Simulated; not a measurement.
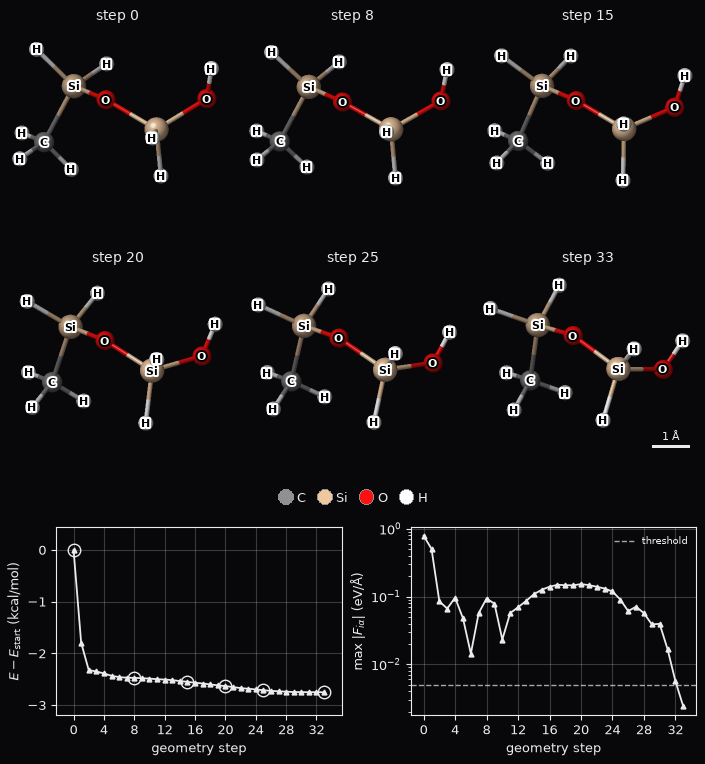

Frames of a relaxation of CH8O2Si2, marked on the history of the run. The picture is a ball-and-stick view, seen at a tilt.

The start comes from PBE-D4/def2-SVP.

Method: RKS PBE0-D4/def2-TZVP. (force threshold 0.005 eV/Å; at most 150 steps)

Q: What happens along the run?

A: The largest move after the best rigid fit is that of an H atom, 1.36 Å. By element the largest moves are H 1.36 Å, O 1.01 Å, C 0.48 Å, Si 0.30 Å. Near-neighbour distances that change, for instance: O–Si 1.670 → 1.628 Å, O–Si 1.685 → 1.644 Å, H–Si 1.508 → 1.488 Å, C–Si 1.879 → 1.860 Å. Bond angles that change, for instance: Si–O–Si 139.6° → 142.8°, Si–O–H 115.1° → 118.1°. Among other motions, groups turn about O–Si by about 40°, O–Si by about 25°. Over 33 geometry steps the energy falls by 2.75 kcal/mol. Largest force component: 0.79 eV/Å at the start, 0.0024 eV/Å at the end. From step 0 to 8: an H atom moves most (0.19 Å), energy −2.47 kcal/mol. From step 8 to 15: H atoms move most (0.32 Å), energy −0.08 kcal/mol. From step 15 to 20: an H atom moves most (0.32 Å), energy −0.08 kcal/mol. From step 20 to 25: an H atom moves most (0.31 Å), energy −0.08 kcal/mol. From step 25 to 33: an H atom moves most (0.30 Å), energy −0.04 kcal/mol.

| step | E − E(0), kcal/mol | largest force component, eV/Å |
| --- | --- | --- |
| 0 | 0.00 | 0.7869 |
| 1 | -1.79 | 0.5050 |
| 2 | -2.32 | 0.0846 |
| 3 | -2.35 | 0.0666 |
| 4 | -2.39 | 0.0962 |
| 5 | -2.43 | 0.0478 |
| 6 | -2.46 | 0.0144 |
| 7 | -2.47 | 0.0571 |
| 8 | -2.47 | 0.0936 |
| 9 | -2.48 | 0.0785 |
| 10 | -2.49 | 0.0233 |
| 11 | -2.50 | 0.0570 |
| 12 | -2.50 | 0.0695 |
| 14 | -2.53 | 0.1079 |
| 15 | -2.55 | 0.1260 |
| 16 | -2.57 | 0.1395 |
| 17 | -2.58 | 0.1489 |
| 18 | -2.60 | 0.1471 |
| 20 | -2.63 | 0.1524 |
| 21 | -2.65 | 0.1476 |
| 22 | -2.67 | 0.1394 |
| 23 | -2.68 | 0.1314 |
| 25 | -2.71 | 0.0903 |
| 26 | -2.72 | 0.0610 |
| 27 | -2.73 | 0.0710 |
| 28 | -2.74 | 0.0568 |
| 29 | -2.74 | 0.0390 |
| 31 | -2.75 | 0.0168 |
| 32 | -2.75 | 0.0057 |
| 33 | -2.75 | 0.0024 |

Timing: the PBE0-D4/def2-TZVP relaxation behind this (13 atoms in its input) took 53 s of wall time on 4 threads of AMD EPYC 9R45. Command: `dft run in.yaml --threads 4 --pin off --events-out ev --progress --plain --max-ram 10444MiB`. The host was shared with other jobs. The program was a development build.
